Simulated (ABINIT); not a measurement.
# BBr₂: phonons q calculation (part 1 of 3)

- system: BBr₂ (C222, 3 atoms in the cell)
- method: Kohn-Sham DFT of a periodic cell, PBE with D3(BJ), unnamed-code PAW PBE default generated set, frozen core, no spin polarisation (ABINIT 10.8.3)

The structure was built on a prototype by a generator; it need not be a known phase. The geometry was changed: volume scaled by 0.92.

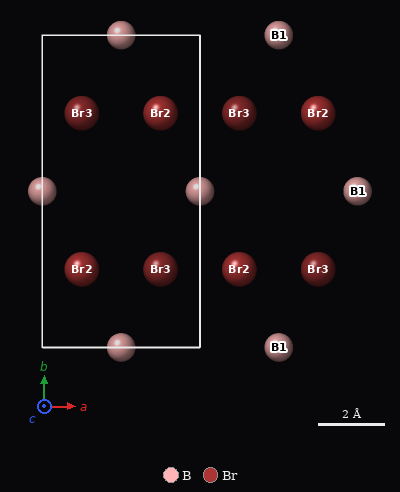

**Figure 1.** The input geometry (ball-and-stick view of the cell 2 times as large as that of the calculation, set on its symmetry axes, repeated 2 × 1 × 1, along the c axis; atoms are numbered from 1 in the order of the input). An atom can appear more than once, as a periodic image.

Input
```
# Datasets
ndtset 2

# Pseudopotentials
pp_dirpath "./"
pseudos "B.GGA_PBE-dft.xml, Br.GGA_PBE-dft.xml"

# Structure
acell 10.0824144047 10.0824144047 10.705147512
rprim
     0.4505944794    -0.8927287467     0.0000000000
     0.4505944794     0.8927287467     0.0000000000
     0.0000000000     0.0000000000     1.0000000000
ntypat 2
znucl 5 35
natom 3
typat 1 2 2
chkprim 0
chksymtnons 0
tolsym 1.0e-6
xred
            1/2            1/2            1/2
            0.0            1/2   0.7195417200
            1/2            0.0   0.2804582800

# Plane-wave basis
ecut 12.0
pawecutdg 24.0
pawxcdev 0

# k points
ngkpt 4 4 4
nshiftk 1
shiftk 0.0 0.0 0.0

# Exchange and correlation
ixc 11
vdw_xc 7

# Bands and occupations
nband 17
occopt 3
tsmear 0.00183747

# SCF cycle
nstep 80

# Output
prteig 0
prtebands 0
prtwf 0
prtden 0
prtpot 0

# Dataset 1: ground state
kptopt1 1
tolvrs1 1.0e-11
prtwf1 1
tolwfr1 1.0e-14
nbdbuf1 4
nline1 6

# Dataset 2: atomic displacements at q = 0.0 0.0 0.5
rfphon2 1
rfatpol2 1 3
rfdir2 1 1 1
getwfk2 1
kptopt2 3
nqpt2 1
qpt2 0.0 0.0 1/2
tolvrs2 1.0e-8
```

Run on 1 thread of Intel Xeon (Sapphire Rapids), 32 GiB of memory available, shared host.

Launched with:
```bash
abinit run.abi > log 2>&1
```

Output
```
.Version 10.8.3 of ABINIT
 DATASET    1 : space group C2 2 2 (# 21); Bravais oC (1-face-center ortho.)
================================================================================
 Values of the parameters that define the memory need for DATASET  1.
     intxc =       0    ionmov =       0      iscf =      17    lmnmax =      18
     lnmax =       6     mgfft =      36  mpssoang =       3    mqgrid =    3001
     natom =       3  nloc_mem =       2    nspden =       1   nspinor =       1
    nsppol =       1      nsym =       4    n1xccc =       1    ntypat =       2
    occopt =       3   xclevel =       2
       mpw =        1753          nfft =       36864          nkpt =          21
 PAW method is used; the additional fine FFT grid is defined by:
   mgfftf=        48    nfftf =    110592
================================================================================
================================================================================

 DATASET    2 : space group C2 2 2 (# 21); Bravais oC (1-face-center ortho.)
================================================================================
 Values of the parameters that define the memory need for DATASET  2 (RF).
     intxc =       0      iscf =       7    lmnmax =      18     lnmax =       6
     mgfft =      36  mpssoang =       3    mqgrid =    3001     natom =       3
  nloc_mem =       2    nspden =       1   nspinor =       1    nsppol =       1
      nsym =       4    n1xccc =       1    ntypat =       2    occopt =       3
   xclevel =       2
      nfft =       36864          nkpt =          64
================================================================================
================================================================================

--------------------------------------------------------------------------------
------------- Echo of variables that govern the present computation ------------
--------------------------------------------------------------------------------
 -outvars: echo values of preprocessed input variables --------
            acell      1.0082414405E+01  1.0082414405E+01  1.0705147512E+01 Bohr
              amu      1.08110000E+01  7.99040000E+01
          chkprim           0
      chksymtnons           0
             ecut      1.20000000E+01 Hartree
           getwfk1          0
           getwfk2          1
             iscf1         17
             iscf2          7
                       outvar_i_n : Printing only first  50 k-points.
              ixc          11
           jdtset        1    2
                       outvar_i_n : Printing only first  50 k-points.
           kptopt1          1
           kptopt2          3
         kptrlatt        4    0    0      0    4    0      0    0    4
          kptrlen      3.63446422E+01
            natom           3
            nband1         17
            nband2         17
           nbdbuf1          4
           nbdbuf2          2
           ndtset           2
            ngfft          32      32      36
          ngfftdg1         48      48      48
          ngfftdg2         48      48      50
             nkpt1         21
             nkpt2         64
            nline1          6
            nline2          4
             nqpt1          0
             nqpt2          1
            nstep          80
             nsym           4
           ntypat           2
                       prtocc : prtvol=0, do not print more k-points.
           occopt           3
        optdriver1          0
        optdriver2          1
        pawecutdg      2.40000000E+01 Hartree
         pawxcdev           0
           prtden           0
        prtebands           0
           prteig           0
            prtwf1          1
            prtwf2          0
              qpt1     0.00000000E+00  0.00000000E+00  0.00000000E+00
              qpt2     0.00000000E+00  0.00000000E+00  5.00000000E-01
           rfphon1          0
           rfphon2          1
            rprim      4.5059447940E-01 -8.9272874670E-01  0.0000000000E+00
                       4.5059447940E-01  8.9272874670E-01  0.0000000000E+00
                       0.0000000000E+00  0.0000000000E+00  1.0000000000E+00
          spgroup          21
           tolsym      1.00000000E-06
           tolvrs1     1.00000000E-11
           tolvrs2     1.00000000E-08
           tolwfr1     1.00000000E-14
           tolwfr2     0.00000000E+00
           tsmear      1.83747000E-03 Hartree
            typat      1  2  2
           useylm           1
           vdw_xc           7
                       outvars : Printing only first  50 k-points.
           xangst      2.4040945444E+00 -5.8801066776E-17  2.8324600494E+00
                       1.2020472722E+00  2.3815253046E+00  4.0761463516E+00
                       1.2020472722E+00 -2.3815253046E+00  1.5887737473E+00
            xcart      4.5430802698E+00 -1.1111791212E-16  5.3525737560E+00
                       2.2715401349E+00  4.5004305876E+00  7.7028002536E+00
                       2.2715401349E+00 -4.5004305876E+00  3.0023472584E+00
             xred      5.0000000000E-01  5.0000000000E-01  5.0000000000E-01
                       3.2484113679E-17  5.0000000000E-01  7.1954172000E-01
                       5.0000000000E-01  3.2484113679E-17  2.8045828000E-01
            znucl        5.00000   35.00000

================================================================================

 chkinp: Checking input parameters for consistency, jdtset=   1.

 chkinp: Checking input parameters for consistency, jdtset=   2.

================================================================================
== DATASET  1 ==================================================================

--- !DatasetInfo
iteration_state: {dtset: 1, }
dimensions: {natom: 3, nkpt: 21, mband: 17, nsppol: 1, nspinor: 1, nspden: 1, mpw: 1753, }
cutoff_energies: {ecut:  12.0, pawecutdg:  24.0, }
electrons: {nelect:   1.70000000E+01, charge:   0.00000000E+00, occopt:   3.00000000E+00, tsmear:   1.83747000E-03, }
meta: {optdriver: 0, ionmov: 0, optcell: 0, iscf: 17, paral_kgb: 0, }
...

 Exchange-correlation functional for the present dataset will be:
  GGA: Perdew-Burke-Ernzerhof functional - ixc=11
  J.P.Perdew, K.Burke, M.Ernzerhof, PRL 77, 3865 (1996)

 Real(R)+Recip(G) space primitive vectors, cartesian coordinates (Bohr,Bohr^-1):
 R(1)=  4.5430803 -9.0008612  0.0000000  G(1)=  0.1100575 -0.0555502  0.0000000
 R(2)=  4.5430803  9.0008612  0.0000000  G(2)=  0.1100575  0.0555502  0.0000000
 R(3)=  0.0000000  0.0000000 10.7051475  G(3)=  0.0000000  0.0000000  0.0934130
 Unit cell volume ucvol=  8.7550197E+02 bohr^3
 Angles (23,13,12)=  9.00000000E+01  9.00000000E+01  1.26436337E+02 degrees

 Coarse grid specifications (used for wave-functions):

 getcut: wavevector=  0.0000  0.0000  0.0000  ngfft=  32  32  36
         ecut(hartree)=     12.000   => boxcut(ratio)=   2.03682

 Fine grid specifications (used for densities):

 getcut: wavevector=  0.0000  0.0000  0.0000  ngfft=  48  48  48
         ecut(hartree)=     24.000   => boxcut(ratio)=   2.03319

--- Pseudopotential description ------------------------------------------------
- pspini: atom type   1  psp file is ./B.GGA_PBE-dft.xml
 Pseudopotential format is: paw10
 basis_size (lnmax)=  5 (lmn_size= 13), orbitals=   0   0   1   1   2
 Spheres core radius: rc_sph= 2.17696450
 Shapefunction is NUMERIC type: directly read from atomic data file
 Radius for shape functions =  2.17696450
 Compensation charge density is not taken into account in XC energy/potential

- pspini: atom type   2  psp file is ./Br.GGA_PBE-dft.xml
 Pseudopotential format is: paw10
 basis_size (lnmax)=  6 (lmn_size= 18), orbitals=   0   0   1   1   2   2
 Spheres core radius: rc_sph= 2.63805767
 Shapefunction is NUMERIC type: directly read from atomic data file
 Radius for shape functions =  2.63805767
 Compensation charge density is not taken into account in XC energy/potential

   4.44819002E+02                                ecore*ucvol(ha*bohr**3)
--------------------------------------------------------------------------------

================================================================================

--- !BeginCycle
iteration_state: {dtset: 1, }
solver: {iscf: 17, nstep: 80, nline: 6, wfoptalg: 10, }
tolerances: {tolwfr: 1.00E-14, tolvrs: 1.00E-11, }
...

     iter   Etot(hartree)      deltaE(h)  residm     nres2
 ETOT  1  -29.717777064397    -2.972E+01 1.815E-01 1.377E+00
 ETOT  2  -29.904636003927    -1.869E-01 1.331E-05 1.885E-01
 ETOT  3  -29.903347520303     1.288E-03 2.372E-05 3.124E-02
 ETOT  4  -29.903347465113     5.519E-08 1.542E-06 4.629E-03
 ETOT  5  -29.903425046387    -7.758E-05 1.647E-07 9.523E-04
 ETOT  6  -29.903459974633    -3.493E-05 1.580E-07 9.134E-05
 ETOT  7  -29.903464771522    -4.797E-06 2.688E-08 2.278E-05
 ETOT  8  -29.903466233501    -1.462E-06 1.741E-08 1.169E-06
 ETOT  9  -29.903466316225    -8.272E-08 1.275E-09 1.068E-07
 ETOT 10  -29.903466322085    -5.860E-09 8.706E-11 1.954E-08
 ETOT 11  -29.903466323275    -1.191E-09 1.080E-11 4.184E-09
 ETOT 12  -29.903466323580    -3.051E-10 5.503E-12 4.340E-10
 ETOT 13  -29.903466323608    -2.792E-11 5.938E-13 5.936E-11
 ETOT 14  -29.903466323612    -3.180E-12 1.068E-13 8.800E-12
 ETOT 15  -29.903466323613    -9.841E-13 9.700E-15 1.198E-12

 At SCF step   15  max residual=  9.70E-15 < tolwfr=  1.00E-14 AND nres2   =  1.20E-12 < tolvrs=  1.00E-11 =>converged.

 Cartesian components of stress tensor (hartree/bohr^3)
  sigma(1 1)=  8.08470237E-05  sigma(3 2)=  0.00000000E+00
  sigma(2 2)=  2.50828697E-04  sigma(3 1)=  0.00000000E+00
  sigma(3 3)=  1.00137910E-04  sigma(2 1)=  0.00000000E+00

--- !ResultsGS
iteration_state: {dtset: 1, }
comment   : Summary of ground state results
lattice_vectors:
- [  4.5430803,  -9.0008612,   0.0000000, ]
- [  4.5430803,   9.0008612,   0.0000000, ]
- [  0.0000000,   0.0000000,  10.7051475, ]
lattice_lengths: [  10.08241,   10.08241,   10.70515, ]
lattice_angles: [ 90.000,  90.000, 126.436, ] # degrees, (23, 13, 12)
lattice_volume:   8.7550197E+02
convergence: {deltae: -9.841E-13, res2:  1.198E-12, residm:  9.700E-15, diffor: null, }
etotal    :  -2.99034663E+01
entropy   :   0.00000000E+00
fermie    :  -8.17363218E-02
cartesian_stress_tensor: # hartree/bohr^3
- [  8.08470237E-05,   0.00000000E+00,   0.00000000E+00, ]
- [  0.00000000E+00,   2.50828697E-04,   0.00000000E+00, ]
- [  0.00000000E+00,   0.00000000E+00,   1.00137910E-04, ]
pressure_GPa:  -4.2348E+00
xred      :
- [  5.0000E-01,   5.0000E-01,   5.0000E-01,  B]
- [  3.2484E-17,   5.0000E-01,   7.1954E-01, Br]
- [  5.0000E-01,   3.2484E-17,   2.8046E-01, Br]
cartesian_forces: # hartree/bohr
- [ -0.00000000E+00,  -0.00000000E+00,  -0.00000000E+00, ]
- [ -0.00000000E+00,  -0.00000000E+00,  -4.78893102E-03, ]
- [ -0.00000000E+00,  -0.00000000E+00,   4.78893102E-03, ]
force_length_stats: {min:   0.00000000E+00, max:   4.78893102E-03, mean:   3.19262068E-03, }
...

 Integrated electronic density in atomic spheres:
 ------------------------------------------------
 Atom  Sphere_radius  Integrated_density
    1        2.17696          1.76476054
    2        2.63806          5.80891604
    3        2.63806          5.80891604

================================================================================

 ----iterations are completed or convergence reached----

 Mean square residual over all n,k,spin=   38.721E-16; max=  97.005E-16
 reduced coordinates (array xred) for    3 atoms
       0.500000000000      0.500000000000      0.500000000000
       0.000000000000      0.500000000000      0.719541720000
       0.500000000000      0.000000000000      0.280458280000
 rms dE/dt=  2.4167E-02; max dE/dt=  5.1266E-02; dE/dt below (all hartree)
    1       0.000000000000      0.000000000000      0.000000000000
    2       0.000000000000      0.000000000000      0.051266213030
    3       0.000000000000      0.000000000000     -0.051266213030

 cartesian coordinates (angstrom) at end:
    1      2.40409454444012    -0.00000000000000     2.83246004943110
    2      1.20204727222006     2.38152530459779     4.07614635159788
    3      1.20204727222006    -2.38152530459779     1.58877374726432

 cartesian forces (hartree/bohr) at end:
    1     -0.00000000000000    -0.00000000000000    -0.00000000000000
    2     -0.00000000000000    -0.00000000000000    -0.00478893102338
    3     -0.00000000000000    -0.00000000000000     0.00478893102338
 frms,max,avg= 2.2575237E-03 4.7889310E-03   0.000E+00  0.000E+00  0.000E+00 h/b

 cartesian forces (eV/Angstrom) at end:
    1     -0.00000000000000    -0.00000000000000    -0.00000000000000
    2     -0.00000000000000    -0.00000000000000    -0.24625673439067
    3     -0.00000000000000    -0.00000000000000     0.24625673439067
 frms,max,avg= 1.1608654E-01 2.4625673E-01   0.000E+00  0.000E+00  0.000E+00 e/A
 length scales= 10.082414404700 10.082414404700 10.705147512000 bohr
              =  5.335383930228  5.335383930228  5.664920098862 angstroms
 Fermi (or HOMO) energy (hartree) =  -0.08174   Average Vxc (hartree)=  -0.23895
 Eigenvalues (hartree) for nkpt=  21  k points:
 kpt#   1, nband= 17, wtk=  0.01563, kpt=  0.0000  0.0000  0.0000 (reduced coord)
  -0.57660   -0.55674   -0.23301   -0.16391   -0.13412   -0.12827   -0.12452   -0.08332
  -0.08130   -0.01028    0.02276    0.05438    0.14702    0.21358    0.23273    0.27283
   0.30364
      occupation numbers for kpt#   1
   2.00000    2.00000    2.00000    2.00000    2.00000    2.00000    2.00000    1.40568
   0.88293    0.00000    0.00000    0.00000    0.00000    0.00000    0.00000    0.00000
   0.00000
 prteigrs : prtvol=0 or 1, do not print more k-points.

--- !EnergyTerms
iteration_state     : {dtset: 1, }
comment             : Components of total free energy in Hartree
kinetic             :  1.05777180506905E+01
hartree             :  6.72258768941941E+00
xc                  : -2.02007959704744E+01
Ewald energy        : -2.10006863383036E+01
psp_core            :  5.08073104971126E-01
local_psp           : -2.45055631666101E+01
PAW spherical_terms :  1.80115967240849E+01
VdWaals_dft_d       : -1.48156453355707E-02
internal            : -2.99018855515577E+01
'-kT*entropy'       : -1.58043333613631E-03
total_energy        : -2.99034659848938E+01
total_energy_eV     : -8.13714763008501E+02
...

--- !EnergyTermsDC
iteration_state     : {dtset: 1, }
comment             : '"Double-counting" decomposition of free energy'
band_energy         : -4.10221744555239E+00
Ewald energy        : -2.10006863383036E+01
psp_core            :  5.08073104971126E-01
xc_dc               : -1.84649803328779E+01
PAW spherical_terms :  1.31727407668219E+01
VdWaals_dft_d       : -1.48156453355707E-02
internal            : -2.99018858902764E+01
'-kT*entropy'       : -1.58043333613631E-03
total_energy_dc     : -2.99034663236126E+01
total_energy_dc_eV  : -8.13714772225507E+02
...

--- !EnergyTermsWithPAWCore
iteration_state     : {dtset: 1, }
comment             : 'Components of total free energy, including PAW core contributions'
Total energy        : -5.16506395595091E+03
Total energy DC     : -5.16506395628963E+03
Total energy (eV)   : -1.40548550290575E+05
Total energy DC (eV): -1.40548550299792E+05
...

 Cartesian components of stress tensor (hartree/bohr^3)
  sigma(1 1)=  8.08470237E-05  sigma(3 2)=  0.00000000E+00
  sigma(2 2)=  2.50828697E-04  sigma(3 1)=  0.00000000E+00
  sigma(3 3)=  1.00137910E-04  sigma(2 1)=  0.00000000E+00

-Cartesian components of stress tensor (GPa)         [Pressure= -4.2348E+00 GPa]
- sigma(1 1)=  2.37860156E+00  sigma(3 2)=  0.00000000E+00
- sigma(2 2)=  7.37963503E+00  sigma(3 1)=  0.00000000E+00
- sigma(3 3)=  2.94615903E+00  sigma(2 1)=  0.00000000E+00

================================================================================
== DATASET  2 ==================================================================

--- !DatasetInfo
iteration_state: {dtset: 2, }
dimensions: {natom: 3, nkpt: 64, mband: 17, nsppol: 1, nspinor: 1, nspden: 1, mpw: 1758, }
cutoff_energies: {ecut:  12.0, pawecutdg:  24.0, }
electrons: {nelect:   1.70000000E+01, charge:   0.00000000E+00, occopt:   3.00000000E+00, tsmear:   1.83747000E-03, }
meta: {optdriver: 1, rfphon: 1, }
...

 mkfilename : getwfk/=0, take file _WFK from output of DATASET   1.

 Exchange-correlation functional for the present dataset will be:
  GGA: Perdew-Burke-Ernzerhof functional - ixc=11
  J.P.Perdew, K.Burke, M.Ernzerhof, PRL 77, 3865 (1996)

 Real(R)+Recip(G) space primitive vectors, cartesian coordinates (Bohr,Bohr^-1):
 R(1)=  4.5430803 -9.0008612  0.0000000  G(1)=  0.1100575 -0.0555502  0.0000000
 R(2)=  4.5430803  9.0008612  0.0000000  G(2)=  0.1100575  0.0555502  0.0000000
 R(3)=  0.0000000  0.0000000 10.7051475  G(3)=  0.0000000  0.0000000  0.0934130
 Unit cell volume ucvol=  8.7550197E+02 bohr^3
 Angles (23,13,12)=  9.00000000E+01  9.00000000E+01  1.26436337E+02 degrees
 setup1 : take into account q-point for computing boxcut.

 Coarse grid specifications (used for wave-functions):

 getcut: wavevector=  0.0000  0.0000  0.5000  ngfft=  32  32  36
         ecut(hartree)=     12.000   => boxcut(ratio)=   2.03770

 Fine grid specifications (used for densities):
```

Run time: the ABINIT run behind this needed 35 min of wall time on one thread of Intel Xeon Platinum 8488C (Sapphire Rapids). The machine was shared with other jobs, which can slow a run.
